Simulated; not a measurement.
# The I–V curve of a HfB2/Li2O/ZrB2 junction, part 3 of 4

Aim: the current through HfB2/Li2O/ZrB2 at finite bias, with the potential solved under that bias. The lower electrode is HfB2 AlB2(0001), the upper one ZrB2 AlB2(0001); the barrier is Li2O fluorite(111) (whole trilayers). In the first transport cell, after relaxation, the nearest pair of electrode and barrier is Hf–Li at 3.40 Å, at a slant, at the lower face and B–Li at 2.59 Å, along the normal, at the upper one. All share a net of side 3.274 Å, which strains the lower electrode by +3.9 %, the upper one by +3.0 % and the barrier by +0.0 %, against typed lattice constants near PBE's. The first steps treat the bulk electrodes alone.

PBE DFT, plane waves, PAW files (the session's first sound run).

So far. Step 4 (Relaxation): The largest force component on a free atom ends at 0.016 eV/Å. At one or more of this run's solves the program warned of density in the dipole ramp over its bound, where dipole, forces and levels can be off.

### 5. The voltage sweep

This step: PBE DFT, plane waves, PAW files; current against voltage, self-consistent between two reservoirs.

System of this step: HfB2/Li2O/ZrB2. The cell holds 54 atoms: 8 Hf, 30 B, 6 Li, 3 O and 7 Zr. Cell: a = 3.274 Å, b = 3.274 Å, c = 74.291 Å, α = 90.0°, β = 90.0°, γ = 120.0°. Regions: left electrode, 22 atoms (8 Hf and 14 B); barrier, 9 atoms (6 Li and 3 O); right electrode, 23 atoms (16 B and 7 Zr). Vacuum lies along c.

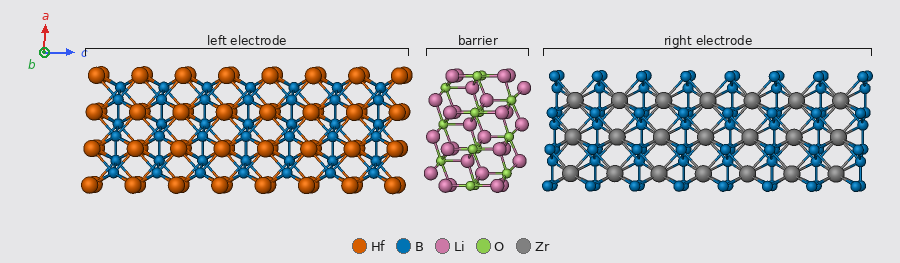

The cell of this step (hafnium orange, boron blue, lithium pink, oxygen green, zirconium grey). 3×1×1 cells are drawn. Some periodic images of atoms are drawn too.

Under bias the potential drop changes the barrier, so density and potential are solved anew at each voltage between two reservoirs. The leads must hold the reservoirs as well as the screening charge.

File input.yaml:

```yaml
crystal:
  lattice:
    - [3.274, 0.0, 0.0]
    - [-1.637, 2.835367172, 0.0]
    - [0.0, 0.0, 74.2910481653]
  atoms:
    - { symbol: Hf, position: [0.0, 0.0, 0.0942240037] }
    - { symbol: B, position: [0.33333333, 0.66666667, 0.1171886372] }
    - { symbol: B, position: [0.66666667, 0.33333333, 0.1171886372] }
    - { symbol: Hf, position: [0.0, 0.0, 0.1401532707] }
    - { symbol: B, position: [0.33333333, 0.66666667, 0.1631179042] }
    - { symbol: B, position: [0.66666667, 0.33333333, 0.1631179042] }
    - { symbol: Hf, position: [0.0, 0.0, 0.1860825377] }
    - { symbol: B, position: [0.33333333, 0.66666667, 0.2090471712] }
    - { symbol: B, position: [0.66666667, 0.33333333, 0.2090471712] }
    - { symbol: Hf, position: [0.0, 0.0, 0.2320118047] }
    - { symbol: B, position: [0.33333333, 0.66666667, 0.2549764382] }
    - { symbol: B, position: [0.66666667, 0.33333333, 0.2549764382] }
    - { symbol: Hf, position: [0.0, 0.0, 0.2779410716] }
    - { symbol: B, position: [0.33333333, 0.66666667, 0.3009057051] }
    - { symbol: B, position: [0.66666667, 0.33333333, 0.3009057051] }
    - { symbol: Hf, position: [0.0, 0.0, 0.3238703386] }
    - { symbol: B, position: [0.33333333, 0.66666667, 0.3468349721] }
    - { symbol: B, position: [0.66666667, 0.33333333, 0.3468349721] }
    - { symbol: Hf, position: [0.0, 0.0, 0.3697996056] }
    - { symbol: B, position: [0.33333333, 0.66666667, 0.3927642391] }
    - { symbol: B, position: [0.66666667, 0.33333333, 0.3927642391] }
    - { symbol: Hf, position: [0.0, 0.0, 0.4151464679] }
    - { symbol: Li, position: [0.33333333, 0.66666667, 0.4531499481] }
    - { symbol: O, position: [0.66666667, 0.33333333, 0.4615197096] }
    - { symbol: Li, position: [0.0, 0.0, 0.4710896382] }
    - { symbol: Li, position: [0.66666667, 0.33333333, 0.4896763764] }
    - { symbol: O, position: [0.0, 0.0, 0.4974489738] }
    - { symbol: Li, position: [0.33333333, 0.66666667, 0.5074291387] }
    - { symbol: Li, position: [0.0, 0.0, 0.525937159] }
    - { symbol: O, position: [0.33333333, 0.66666667, 0.533552601] }
    - { symbol: Li, position: [0.66666667, 0.33333333, 0.5447083136] }
    - { symbol: B, position: [0.66666667, 0.33333333, 0.5795419992] }
    - { symbol: B, position: [0.0, 0.0, 0.5792253474] }
    - { symbol: Zr, position: [0.33333333, 0.66666667, 0.6011811103] }
    - { symbol: B, position: [0.66666667, 0.33333333, 0.6246114862] }
    - { symbol: B, position: [0.0, 0.0, 0.6246114862] }
    - { symbol: Zr, position: [0.33333333, 0.66666667, 0.648041862] }
    - { symbol: B, position: [0.66666667, 0.33333333, 0.6714722378] }
    - { symbol: B, position: [0.0, 0.0, 0.6714722378] }
    - { symbol: Zr, position: [0.33333333, 0.66666667, 0.6949026137] }
    - { symbol: B, position: [0.66666667, 0.33333333, 0.7183329895] }
    - { symbol: B, position: [0.0, 0.0, 0.7183329895] }
    - { symbol: Zr, position: [0.33333333, 0.66666667, 0.7417633654] }
    - { symbol: B, position: [0.66666667, 0.33333333, 0.7651937412] }
    - { symbol: B, position: [0.0, 0.0, 0.7651937412] }
    - { symbol: Zr, position: [0.33333333, 0.66666667, 0.788624117] }
    - { symbol: B, position: [0.66666667, 0.33333333, 0.8120544929] }
    - { symbol: B, position: [0.0, 0.0, 0.8120544929] }
    - { symbol: Zr, position: [0.33333333, 0.66666667, 0.8354848687] }
    - { symbol: B, position: [0.66666667, 0.33333333, 0.8589152446] }
    - { symbol: B, position: [0.0, 0.0, 0.8589152446] }
    - { symbol: Zr, position: [0.33333333, 0.66666667, 0.8823456204] }
    - { symbol: B, position: [0.66666667, 0.33333333, 0.9057759963] }
    - { symbol: B, position: [0.0, 0.0, 0.9057759963] }
kpoints:
  mp_grid: { grid: [12, 12, 1] }
scf:
  occupations: { method: fermi_dirac, width: 0.1 }
  max_iter: 150
hamiltonian:
  xc: pbe
output:
  current_voltage:
    bias: [1.2, 1.5, -1.2, -1.5]
    kmesh: [18, 18]
    leads: [[9, 12], [42, 45]]
    electrode_ends: [21, 32]
  write_potential: true
  write_density: true
  volumetric_format: npy
  elf: true
```

Launch:

```
dft run input.yaml --threads 4 --pin off --max-ram 16384MiB --backend cpu --events-out ev --progress --plain --runs-dir out
```

Numbers of over 12 decimals in the logs are rounded to 6 here.

The log of the run:

```text
[...]
Crystal: 54 atoms, lattice volume = 689.643 Å³
Basis set: ecut = 420 eV, 13725 PW (Γ)
Bands: 263, of which v1, the nominal top of the filled ones, is band 209 counted from 1 (208 counted from 0)
Symmetry: 6 space group operations
[...]
k-points: 19 of 144 (time reversal used)
[...]
SCF iter   1: F=—  HF=-162710.441229 eV  |F-HF|=—  |Δ(HF+E_count)|=         —  Δρ=9.51e-3  dr2=2.39e2  ethr=1.77e-3  ⟨swp⟩=7.8  Hψ=21185  notcnv=0  defer=227
[...]
SCF iter  16: F=-162709.381514 eV  HF=-162709.381514 eV  |F-HF|=1.69e-8  |Δ(HF+E_count)|=   1.11e-9  Δρ=6.56e-7  dr2=2.09e-8  ethr=2.39e-11  ⟨swp⟩=22.7  Hψ=19652  notcnv=0
SCF 1 converged in 16 iterations: F = -162709.381514 eV  dr2 = 2.09e-8
[...]
bias +0 V, iteration  1: dr2 3.03e-2 eV, mean Fermi level 11.2393 eV
bias +0 V, iteration  2: dr2 1.35e-2 eV, mean Fermi level 11.2390 eV
bias +0 V, iteration  3: dr2 8.76e-4 eV, mean Fermi level 11.2398 eV
bias +0 V, iteration  4: dr2 6.68e-5 eV, mean Fermi level 11.2405 eV
bias +0 V, iteration  5: dr2 1.40e-5 eV, mean Fermi level 11.2413 eV
bias +0 V, iteration  6: dr2 5.02e-6 eV, mean Fermi level 11.2416 eV
bias +0 V, iteration  7: dr2 1.26e-6 eV, mean Fermi level 11.2417 eV
bias +0 V, iteration  8: dr2 1.13e-7 eV, mean Fermi level 11.2418 eV
bias +0 V, iteration  9: dr2 1.76e-8 eV, mean Fermi level 11.2418 eV
bias +1.2 V, iteration  1: dr2 8.05e2 eV, mean Fermi level 11.3035 eV
bias +1.2 V, iteration  2: dr2 1.21e2 eV, mean Fermi level 11.2311 eV
bias +1.2 V, iteration  3: dr2 4.80e2 eV, mean Fermi level 11.4533 eV
bias +1.2 V, iteration  4: dr2 4.69e0 eV, mean Fermi level 11.2408 eV
bias +1.2 V, iteration  5: dr2 2.34e0 eV, mean Fermi level 11.2368 eV
bias +1.2 V, iteration  6: dr2 6.24e-1 eV, mean Fermi level 11.2381 eV
bias +1.2 V, iteration  7: dr2 1.02e-1 eV, mean Fermi level 11.2407 eV
bias +1.2 V, iteration  8: dr2 8.94e-3 eV, mean Fermi level 11.2415 eV
bias +1.2 V, iteration  9: dr2 6.57e-3 eV, mean Fermi level 11.2409 eV
bias +1.2 V, iteration 10: dr2 2.10e-3 eV, mean Fermi level 11.2406 eV
bias +1.2 V, iteration 11: dr2 2.90e-3 eV, mean Fermi level 11.2401 eV
bias +1.2 V, iteration 12: dr2 2.61e-4 eV, mean Fermi level 11.2400 eV
bias +1.2 V, iteration 13: dr2 1.67e-4 eV, mean Fermi level 11.2402 eV
bias +1.2 V, iteration 14: dr2 5.01e-5 eV, mean Fermi level 11.2402 eV
bias +1.2 V, iteration 15: dr2 7.60e-6 eV, mean Fermi level 11.2401 eV
bias +1.2 V, iteration 16: dr2 4.75e-7 eV, mean Fermi level 11.2401 eV
bias +1.2 V, iteration 17: dr2 1.26e-7 eV, mean Fermi level 11.2400 eV
bias +1.2 V, iteration 18: dr2 1.61e-8 eV, mean Fermi level 11.2400 eV
bias +1.5 V, iteration  1: dr2 1.02e0 eV, mean Fermi level 11.2528 eV
bias +1.5 V, iteration  2: dr2 3.29e0 eV, mean Fermi level 11.2639 eV
bias +1.5 V, iteration  3: dr2 1.66e-1 eV, mean Fermi level 11.2516 eV
bias +1.5 V, iteration  4: dr2 1.20e-1 eV, mean Fermi level 11.2497 eV
bias +1.5 V, iteration  5: dr2 3.73e-2 eV, mean Fermi level 11.2505 eV
bias +1.5 V, iteration  6: dr2 1.92e-2 eV, mean Fermi level 11.2504 eV
bias +1.5 V, iteration  7: dr2 4.87e-1 eV, mean Fermi level 11.2545 eV
bias +1.5 V, iteration  8: dr2 1.58e-2 eV, mean Fermi level 11.2513 eV
bias +1.5 V, iteration  9: dr2 2.02e-2 eV, mean Fermi level 11.2507 eV
bias +1.5 V, iteration 10: dr2 3.07e-4 eV, mean Fermi level 11.2504 eV
bias +1.5 V, iteration 11: dr2 6.45e-4 eV, mean Fermi level 11.2506 eV
bias +1.5 V, iteration 12: dr2 2.36e-4 eV, mean Fermi level 11.2504 eV
bias +1.5 V, iteration 13: dr2 1.06e-4 eV, mean Fermi level 11.2503 eV
[...]
bias -1.5 V, iteration  6: dr2 7.06e-3 eV, mean Fermi level 11.3171 eV
bias -1.5 V, iteration  7: dr2 1.31e-2 eV, mean Fermi level 11.3162 eV
bias -1.5 V, iteration  8: dr2 2.49e-3 eV, mean Fermi level 11.3163 eV
bias -1.5 V, iteration  9: dr2 9.87e-4 eV, mean Fermi level 11.3164 eV
bias -1.5 V, iteration 10: dr2 9.69e-5 eV, mean Fermi level 11.3165 eV
bias -1.5 V, iteration 11: dr2 1.71e-5 eV, mean Fermi level 11.3164 eV
bias -1.5 V, iteration 12: dr2 1.02e-5 eV, mean Fermi level 11.3164 eV
bias -1.5 V, iteration 13: dr2 5.05e-6 eV, mean Fermi level 11.3163 eV
bias -1.5 V, iteration 14: dr2 1.39e-6 eV, mean Fermi level 11.3163 eV
bias -1.5 V, iteration 15: dr2 6.21e-7 eV, mean Fermi level 11.3163 eV
bias -1.5 V, iteration 16: dr2 1.34e-7 eV, mean Fermi level 11.3163 eV
bias -1.5 V, iteration 17: dr2 2.09e-8 eV, mean Fermi level 11.3163 eV
transmission: 172 of 1702 steps passed
transmission: 348 of 1702 steps passed
[...]
transmission: 1739 of 1739 steps passed
WARN: The output density's exchange-correlation potential varies sharply where the density is thin. Do not read a vacuum level from v_tot or v_xc, or from such a field of the output density. On a cell that repeats whose density bears no net charge and no dipole along the vacuum's axis use v_es (v_loc + v_h of the components); under efield.dipole_correction with no amplitude use v_es + v_field, which holds any externa [...]
SCF converged after 16 iterations
Free energy (F): -162709.381514 eV
[...]
Internal energy: -162709.004022 eV  (E = F + TS)
E sigma→0 (E₀):  -162709.192768 eV
Entropy (-TS):   -0.377492 eV (-6.991 meV/atom)
Fermi energy:    11.239496 eV
[...]
--- Band table (eV; the first three rows and the last of 19) ---
  k-point 0: bands = [... 205 lower, 11.3353, 11.3486, 11.4350, 11.6026, 11.6026, 11.6323, 11.6896, 11.6896, ... 50 higher]
  k-point 1: bands = [... 205 lower, 11.4456, 11.5003, 11.5681, 11.7240, 11.7733, 11.8106, 11.9486, 11.9639, ... 50 higher]
  k-point 2: bands = [... 205 lower, 10.8255, 10.9401, 11.0460, 11.1203, 11.6519, 11.7767, 12.4576, 12.4973, ... 50 higher]
  k-point 18: bands = [... 205 lower, 11.2257, 11.2961, 11.4420, 11.4420, 11.4820, 11.5373, 11.5373, 11.5379, ... 50 higher]
--- Current–voltage curve ---
  leads      : [9, 12] from 7.00 to 29.18 and [42, 45] from 44.66 to 67.29 Å, reservoirs outside 21.11 and 52.89
  electrodes : end at 30.84 and 43.03 Å
  density    : 334 bands, filled at a thermal energy of 1.000e-1 eV; current at 300 K
  bias (V)   current (A)   every other point   every other energy   edges, levels   drop (V)   electrons moved   misfit (meV)   iterations
        +0      0.0000e0            0.0000e0             0.0000e0        0.0000e0     +0.000            0.00e0           83.8   9
      +1.2     1.0910e-7           8.2148e-8            1.0893e-7      7.1781e-11     +1.171           4.06e-3           78.3   18
[...]
-1.2    -2.4325e-7          -1.1764e-7           -2.4260e-7      7.1541e-11     -1.172          -3.02e-2           88.9   17
      -1.5    -2.4024e-7          -1.1970e-7           -2.3933e-7      2.8962e-11     -1.468          -3.91e-2           90.3   17
  At 0 V the conductance is 5.7718e-7 S, 6.2176e12 S/m².
  At 1.2, 1.5, -1.2, -1.5 V, more electrons lie in bound states, which couple to no lead and are filled by their side, than have moved since 0 V: before a thin film that holds them the field can be low. See output.current_voltage.electrode_ends.
```

It took 81 min on 4 threads of Arm Neoverse V1, shared host; peak memory 7.9 GiB; 5.2 h of CPU time.

The column dr2 measures how far the density is from self-consistency, as an energy; F and HF (Harris–Foulkes) agree once it is small.

Numbers from this step:

| Property | Result |
| --- | --- |
| free energy | -162709.3815 eV |
| Fermi energy | 11.24 eV |
| conductance at zero bias | 6.22e12 S/m² |

Checks by voltage:

```tsv
bias (V)	current density (ampere/m²)	current on every other mesh point (ampere)	drop across the junction (V)	electrons moved	electrons in bound states	misfit, lower lead (eV)	misfit, upper lead (eV)	iterations
-1.5	-2.59e12	-1.20e-7	-1.468	-0.03907	0.05549	0.05677	0.0903	17
-1.2	-2.62e12	-1.18e-7	-1.172	-0.03022	0.04382	0.05989	0.08892	17
0	0	0	0	0	0	0.06982	0.08385	9
1.2	1.18e12	8.21e-8	1.171	0.004065	0.1297	0.06918	0.07834	18
1.5	1.10e12	8.75e-8	1.472	0.003408	0.1442	0.07204	0.07218	18
```

Cell area 9.283 Å^2. Table of current through one cell by bias:

```tsv
bias (V)	current through one cell (nA)
-1.50	-240
-1.20	-243
0.00	0
1.20	109
1.50	102
```

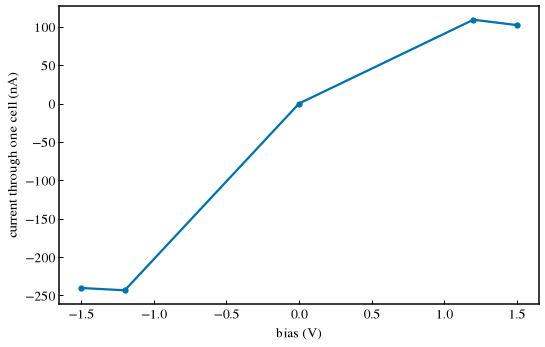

Current through one cell, plotted against bias.

Bias 0 V. The transmission and channels, zone mean by energy, zero at the mean Fermi level:

```tsv
energy (eV)	transmission	channels, left	channels, right
-0.259	0.00946	0.244	0.225
-0.233	0.00956	0.25	0.225
-0.207	0.0105	0.213	0.262
-0.181	0.00450	0.213	0.262
-0.155	0.00488	0.213	0.281
-0.129	0.00545	0.213	0.207
-0.103	0.00559	0.25	0.207
-0.078	0.00555	0.213	0.207
-0.052	0.00468	0.194	0.207
-0.026	0.00591	0.194	0.207
0.000	0.00793	0.194	0.231
0.026	0.00960	0.231	0.231
0.052	0.00855	0.306	0.231
0.078	0.00723	0.380	0.231
0.103	0.00752	0.417	0.306
0.129	0.00795	0.398	0.306
0.155	0.00733	0.528	0.324
0.181	0.00574	0.528	0.435
0.207	0.00428	0.565	0.472
0.233	0.00334	0.546	0.472
0.259	0.00249	0.528	0.509
```

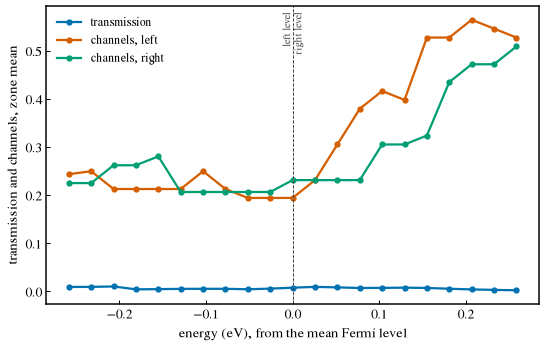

Transmission and channels, zone mean, plotted against energy.

Bias 1.5 V. The transmission and channels, zone mean by energy, zero at the mean Fermi level:

```tsv
energy (eV)	transmission	channels, left	channels, right
-1.008	0.0156	0.769	0.225
-0.957	0.0382	0.806	0.225
-0.879	0.0324	0.843	0.281
-0.801	0.00463	0.843	0.207
-0.776	0.00338	0.843	0.207
-0.595	7.3e-4	0.657	0.306
-0.388	5.5e-4	0.633	0.509
-0.207	3.3e-4	0.577	0.657
0.000	3.2e-4	0.522	0.806
0.207	3.7e-4	0.225	0.960
0.388	0.00118	0.225	1.09
0.595	0.00200	0.213	1.24
0.801	5.5e-4	0.306	1.50
0.957	6.6e-5	0.565	1.73
1.008	3.7e-5	0.528	1.71
```

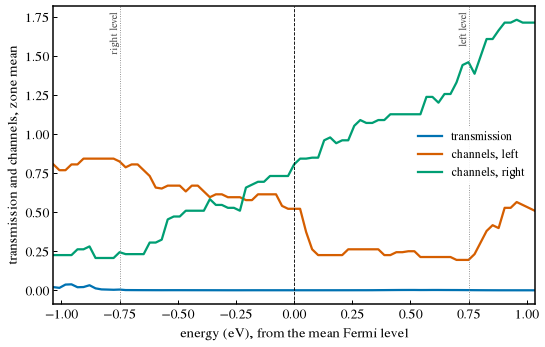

Transmission and channels, zone mean, plotted against energy.

Bias -1.5 V. Table of transmission and channels, zone mean by energy, zero at the mean Fermi level:

```tsv
energy (eV)	transmission	channels, left	channels, right
-1.008	0.0139	0.244	0.769
-0.931	0.0259	0.287	0.880
-0.905	0.00956	0.213	0.880
-0.827	0.0127	0.25	0.75
-0.801	0.00331	0.213	0.787
-0.698	0.0151	0.231	0.806
-0.595	0.0117	0.417	0.806
-0.491	0.00437	0.546	0.806
-0.388	5.5e-4	0.472	0.657
-0.310	2.6e-4	0.546	0.639
-0.207	1.3e-4	0.657	0.577
-0.103	9.6e-5	0.694	0.577
0.000	8.1e-5	0.769	0.540
0.103	5.2e-5	0.861	0.522
0.207	3.1e-5	0.997	0.225
0.310	2.7e-5	1.09	0.225
0.388	4.2e-5	1.09	0.225
0.491	4.1e-5	1.15	0.225
0.595	5.6e-5	1.27	0.281
0.698	6.4e-4	1.35	0.207
0.801	1.6e-5	1.63	0.231
0.879	1.1e-5	1.81	0.306
0.905	1.0e-5	1.74	0.324
1.008	1.1e-5	1.73	0.509
```

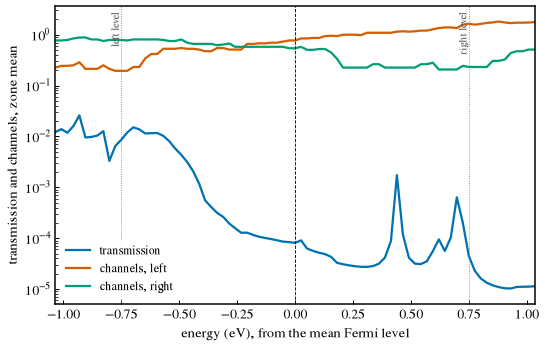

Transmission and channels, zone mean, plotted against energy.

Table of Hartree potential energy less that at 0 V, planar mean by z:

```tsv
z (Å)	1.2 V (eV)	1.5 V (eV)	-1.2 V (eV)	-1.5 V (eV)
0	0.0459	0.0696	0.00394	0.0105
10	0.598	0.758	-0.542	-0.674
20	0.592	0.753	-0.512	-0.639
30	0.601	0.786	-0.536	-0.669
40	-0.451	-0.622	-0.332	-0.456
50	-0.586	-0.729	0.653	0.822
60	-0.598	-0.737	0.655	0.823
70	-0.441	-0.539	0.492	0.620
```

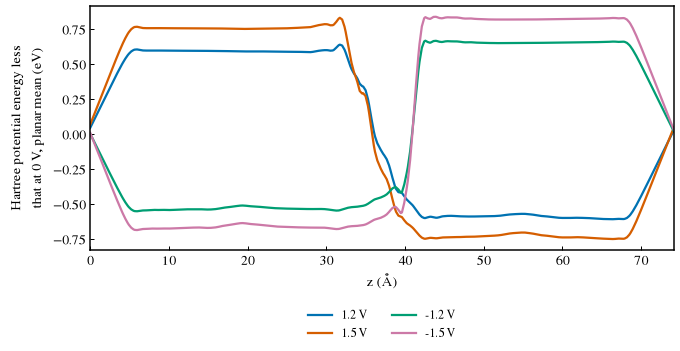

Hartree potential energy less that at 0 V, planar mean against z.

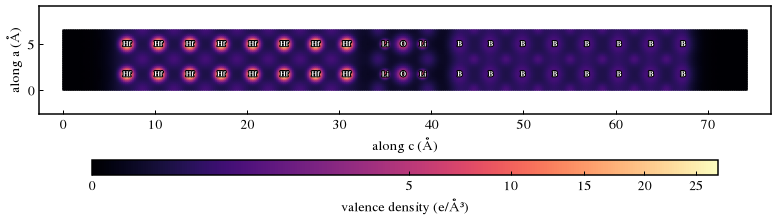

Valence density in the ca plane at fractional y = 0.000, with atoms of Hf and Li and O and B within 0.2 Å of it. It is the smooth field of the valence electrons, not physical close to the nuclei. The map starts off the cell's origin, so that atoms lie inside it. The colour scale is stretched toward low values.

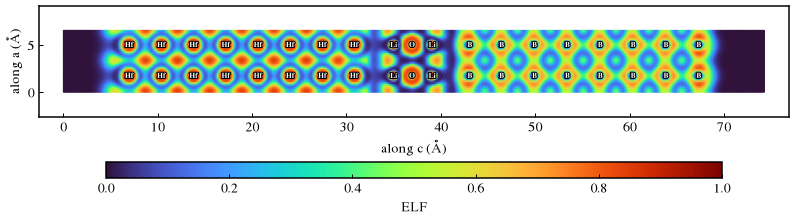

ELF in the ca plane at fractional y = 0.000, with atoms of Hf and Li and O and B within 0.2 Å of it. It is the smooth field of the valence electrons, not physical close to the nuclei. The map starts off the cell's origin, so that atoms lie inside it.

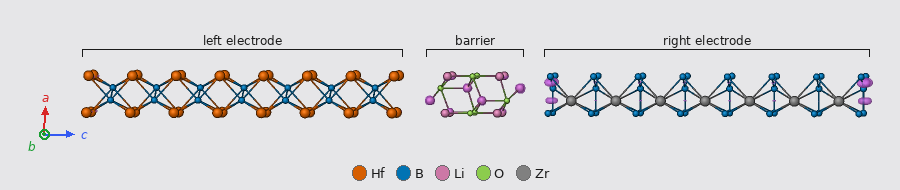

Surface of ELF = 0.85.

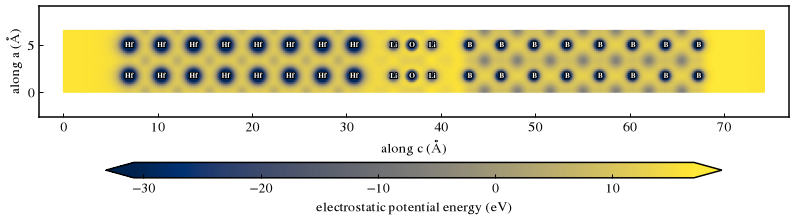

Electrostatic potential energy in the ca plane at fractional y = 0.000, with atoms of Hf and Li and O and B within 0.2 Å of it. With pseudopotentials it is smooth inside the atoms' cores, unlike the true potential. The map starts off the cell's origin, so that atoms lie inside it.

All 5 points reached self-consistency. On every other mesh point the currents change by up to 52 %. The leads' potential repeats within 90 meV, on the large side, so longer leads could move the currents.

(Part 3 of 4 ends here.)

[Logs are printed without paths, hosts, clocks, repeated set-up lines and the standing remarks that a program may print on its own settings, such as how far it seeks lower states.]

[Hosts, paths, dates, database ids (printed as entryN), source tags and the programs' standing remarks are cut or masked in the printed files.]
